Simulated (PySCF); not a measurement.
# Run report: C$_{3}$H$_{5}$F$_{2}$N, NMR shielding calculation

The run: NMR shielding calculation of C$_{3}$H$_{5}$F$_{2}$N. Method and program: GIAO revPBE/pcSseg-1 NMR shielding, non-relativistic, gas phase (PySCF 2.14.0).

The geometry comes from this level: PBE0-D3(BJ)/def2-SVP. Figures and captions count atoms from 1; the log counts them from 0 in places.

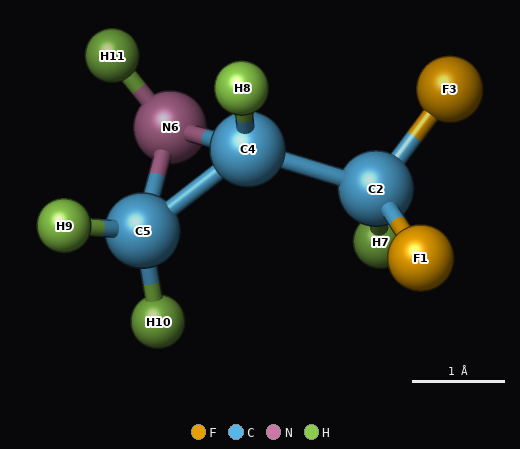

**Figure 1.** The structure (ball-and-stick view, seen on its broad side; atoms are numbered from 1 in the order of the input). Bond lengths as drawn: C–C 1.48 to 1.50 Å, C–F 1.35 Å, C–H 1.10 Å, C–N 1.45 Å and H–N 1.02 Å.

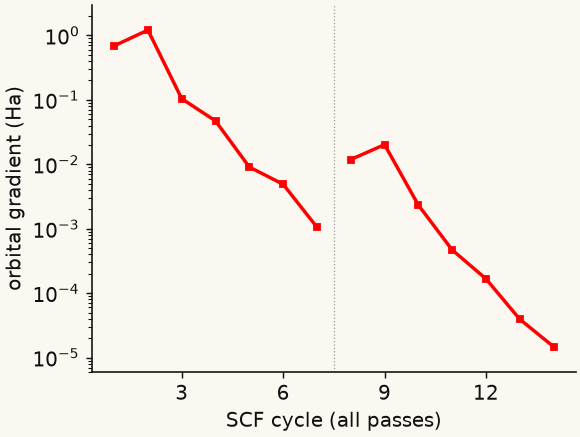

**Figure 2.** Convergence of the self-consistent field: orbital gradient against the SCF cycle. The dotted line marks the change from a coarse to the final integration grid. The first 7 cycles use a coarse grid, the final grid takes over at cycle 8, and the field converges after 14 cycles in all.

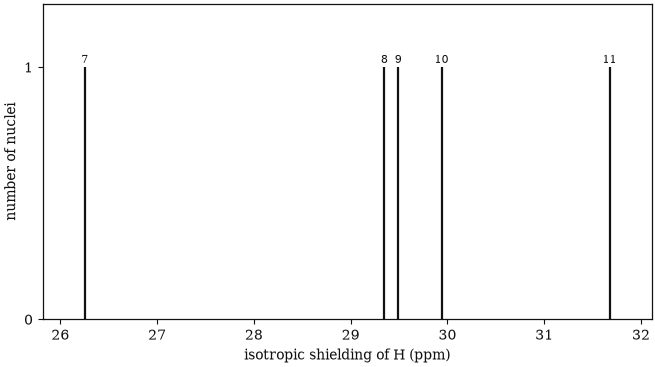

**Figure 3.** Isotropic shieldings of the hydrogen nuclei in this fixed geometry, labelled by atom number; shielding grows to the right, so chemical shift grows to the left. The least shielded is H7 (26.3 ppm), the most shielded H11 (31.7 ppm).

These pictures come from the run below.

### The input
```
{"job": {"kind": "nmr", "xc": "revPBE", "basis": "pcSseg-1", "pop": false}, "charge": 0, "multiplicity": 1}
F      2.004975    -0.581821     0.872691
C      1.354694    -0.005123    -0.164157
F      2.049586     1.101156    -0.510498
C     -0.035802     0.365122     0.243333
C     -1.126398    -0.630010     0.205301
N     -1.011030     0.383162    -0.827165
H      1.351013    -0.701804    -1.020799
H     -0.065620     1.136648     1.023285
H     -1.907948    -0.541772     0.967584
H     -0.923024    -1.657620    -0.116593
H     -1.685022     1.134731    -0.698944
```

The first line tells a small driver script what to run in PySCF; the rest is the geometry in Å.

Launch command:
```bash
OMP_NUM_THREADS=1 python <driver script> task.json out
```

### Log
```
coarse grid: 9592 points
cycle   1  E = -371.4319280231  dE =  7.746e-01  |g| = 6.892e-01  |ddm| = 2.887e+00
cycle   2  E = -371.2785844482  dE =  1.533e-01  |g| = 1.211e+00  |ddm| = 1.299e+00
cycle   3  E = -371.5099697901  dE = -2.314e-01  |g| = 1.043e-01  |ddm| = 8.281e-01
cycle   4  E = -371.5119782005  dE = -2.008e-03  |g| = 4.706e-02  |ddm| = 1.187e-01
cycle   5  E = -371.5124634516  dE = -4.853e-04  |g| = 9.065e-03  |ddm| = 4.238e-02
cycle   6  E = -371.5124752341  dE = -1.178e-05  |g| = 4.900e-03  |ddm| = 9.757e-03
cycle   7  E = -371.5124797693  dE = -4.535e-06  |g| = 1.058e-03  |ddm| = 4.054e-03
final grid: 94688 points
cycle   8  E = -371.5742857029  dE = -6.073e-05  |g| = 1.185e-02  |ddm| = 4.021e-02
cycle   9  E = -371.5742305371  dE =  5.517e-05  |g| = 2.020e-02  |ddm| = 2.588e-02
cycle  10  E = -371.5743179209  dE = -8.738e-05  |g| = 2.330e-03  |ddm| = 1.666e-02
cycle  11  E = -371.5743188636  dE = -9.427e-07  |g| = 4.694e-04  |ddm| = 2.111e-03
cycle  12  E = -371.5743189021  dE = -3.848e-08  |g| = 1.668e-04  |ddm| = 4.302e-04
cycle  13  E = -371.5743189070  dE = -4.925e-09  |g| = 3.941e-05  |ddm| = 1.426e-04
cycle  14  E = -371.5743189073  dE = -2.528e-10  |g| = 1.477e-05  |ddm| = 3.877e-05
converged SCF energy = -371.5743189073

GIAO shielding tensors (ppm)
atom      isotropic    diamagn.    paramagn.     s11        s22        s33       span
  0 F      293.488     471.061    -177.573    189.675    318.665    372.125    182.450
  1 C       53.480     239.276    -185.796     34.070     58.807     67.564     33.495
  2 F      287.519     470.803    -183.284    188.067    315.708    358.783    170.715
  3 C      148.640     251.656    -103.016    108.717    136.605    200.597     91.880
  4 C      158.147     250.765     -92.618    122.516    157.982    193.943     71.427
  5 N      233.792     315.777     -81.985    164.607    244.769    292.001    127.394
  6 H       26.252      28.072      -1.820     24.572     25.061     29.122      4.550
  7 H       29.348      31.106      -1.758     23.907     27.775     36.364     12.457
  8 H       29.492      29.846      -0.354     24.435     26.259     37.782     13.347
  9 H       29.939      29.789       0.150     24.632     27.159     38.025     13.393
 10 H       31.675      31.241       0.434     24.382     25.993     44.650     20.268
```

### Key numbers

- outcome: converged
- total energy: −371.574319 hartree
- HOMO: −6.17 eV
- LUMO: 0.21 eV
- dipole moment: 2.49 D
- isotropic shielding, F: 287.5 to 293.5 ppm
- isotropic shielding, C: 53.5 to 158.1 ppm
- isotropic shielding, N: 233.8 ppm
- isotropic shielding, H: 26.3 to 31.7 ppm
- hardware: 1 CPU thread, shared host
- wall time: 11 s
- peak memory: 0.58 GiB

Hardware used: one thread of Arm Neoverse V2. The machine was shared with other jobs.
